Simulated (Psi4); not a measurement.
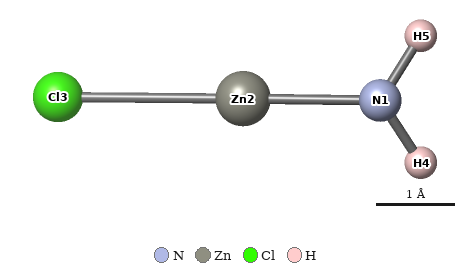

**Figure 1.** The input geometry (ball-and-stick view, seen on its broad side; atoms are numbered from 1 in the order of the input). Sticks mark near contacts. Bond lengths as drawn: Cl–Zn 2.41 Å, H–N 1.01 Å and N–Zn 1.81 Å.

**ZnNH₂Cl: single-point calculation**

The run: single-point calculation of ZnNH₂Cl. Method and program: CAM-B3LYP/cc-pVDZ, RKS (Psi4 1.11).

A bond length was changed on purpose from its optimised value. The run did not end well.

## Input file (calc.in)
```
memory 1600 MB

molecule m {
  0 1
  N     -0.654853     0.976023    -0.481689
  Zn     0.403747    -0.356077     0.144011
  Cl     1.962100    -2.022300     0.911400
  H     -1.284353     0.721723    -1.230889
  H     -1.189853     1.476123     0.215311
  units angstrom
  symmetry c1
}

set globals {
  reference            rks
  puream               true
  e_convergence        1e-09
  d_convergence        1e-08
  scf_type             pk
  dft_radial_points    99
  dft_spherical_points 590
}

result, w = energy('cam-b3lyp/cc-pVDZ', return_wfn=True)
```

Launched with:
```bash
psi4 -n 1 calc.in calc.out
```

## What the program printed
```
Psi4 1.11 release

  Memory set to   1.490 GiB by Python driver.

   => Loading Basis Set <=

    Name: CC-PVDZ
    Role: ORBITAL
    Keyword: BASIS

         ---------------------------------------------------------
                                   SCF
                              RKS Reference
                        1 Threads,   1525 MiB Core
         ---------------------------------------------------------

  ==> Geometry <==

    Molecular point group: c1
    Full point group: C1

    Geometry (in Angstrom), charge = 0, multiplicity = 1:

       Center              X                  Y                   Z               Mass
    ------------   -----------------  -----------------  -----------------  -----------------
         N           -1.375027264251     1.651284547669    -0.771537689719    14.003074004430
         ZN          -0.316427264251     0.319184547669    -0.145837689719    63.929142010000
         CL           1.241925735749    -1.347038452331     0.621551310281    34.968852682000
         H           -2.004527264251     1.396984547669    -1.520737689719     1.007825032230
         H           -1.910027264251     2.151384547669    -0.074537689719     1.007825032230

  Running in c1 symmetry.

  Rotational constants: A =     10.10503  B =      0.07219  C =      0.07188 [cm^-1]
  Rotational constants: A = 302941.16131  B =   2164.24664  C =   2154.81403 [MHz]
  Nuclear repulsion =  212.856588254972593

  Charge       = 0
  Multiplicity = 1
  Electrons    = 56
  Nalpha       = 28
  Nbeta        = 28

  ==> Algorithm <==

  SCF Algorithm Type is PK.
  DIIS enabled.
  MOM disabled.
  Fractional occupation disabled.
  Guess Type is SAD.
  Energy threshold   = 1.00e-09
  Density threshold  = 1.00e-08
  Integral threshold = 1.00e-12

  ==> Primary Basis <==

  Basis Set: CC-PVDZ
    Blend: CC-PVDZ
    Number of shells: 35
    Number of basis functions: 85
    Number of Cartesian functions: 93
    Spherical Harmonics?: true
    Max angular momentum: 3

  ==> DFT Potential <==

   => LibXC <=

    Version 7.1.2

   => Composite Functional: CAM-B3LYP <=

    CAM-B3LYP Hyb-GGA Exchange-Correlation Functional

    Deriv               =              1
    GGA                 =           TRUE
    Meta                =          FALSE

    Exchange Hybrid     =           TRUE
    MP2 Hybrid          =          FALSE

   => Exchange Functionals <=

    0.3500         Becke 88 [omega = 0.3300]
    0.4600   Short-range recipe for B88 functional - erf [omega = 0.3300]

   => Exact (HF) Exchange <=

    0.4600            HF,LR [omega = 0.3300]
    0.1900               HF

   => Correlation Functionals <=

    0.1900   Vosko, Wilk & Nusair (VWN5)
    0.8100   Lee, Yang & Parr

   => LibXC Density Thresholds  <==

    XC_HYB_GGA_XC_CAM_B3LYP:  1.00E-14

   => Molecular Quadrature <=

    Radial Scheme          =       TREUTLER
    Pruning Scheme         =           NONE
    Nuclear Scheme         =       TREUTLER

    Blocking Scheme        =         OCTREE
    BS radius alpha        =              1
    Pruning alpha          =              1
    Radial Points          =             99
    Spherical Points       =            590
    Total Points           =         279912
    Total Blocks           =           2115
    Max Points             =            256
    Max Functions          =             85
    Weights Tolerance      =       1.00E-15

  ==> Integral Setup <==

  Using in-core PK algorithm.
   Calculation information:
      Number of atoms:                   5
      Number of AO shells:              35
      Number of primitives:            256
      Number of atomic orbitals:        93
      Number of basis functions:        85

      Integral cutoff                 1.00e-12
      Number of threads:                 1

  Performing in-core PK
  Using 20044020 doubles for integral storage.
  We computed 183434 shell quartets total.
  Whereas there are 198765 unique shell quartets.

  Computing range-separated integrals for PK
```

## Outcome

| quantity | value |
| --- | --- |
| outcome | stopped at the time limit |
| hardware | 1 thread of Intel Xeon @ 2.50GHz (Skylake/Cascade Lake), 64 GiB of memory available, shared host |
| wall time | 2.4 min |
| peak memory | 1.4 GiB |

## Diagnosis

The run was cut off by its time limit, so the output is incomplete.
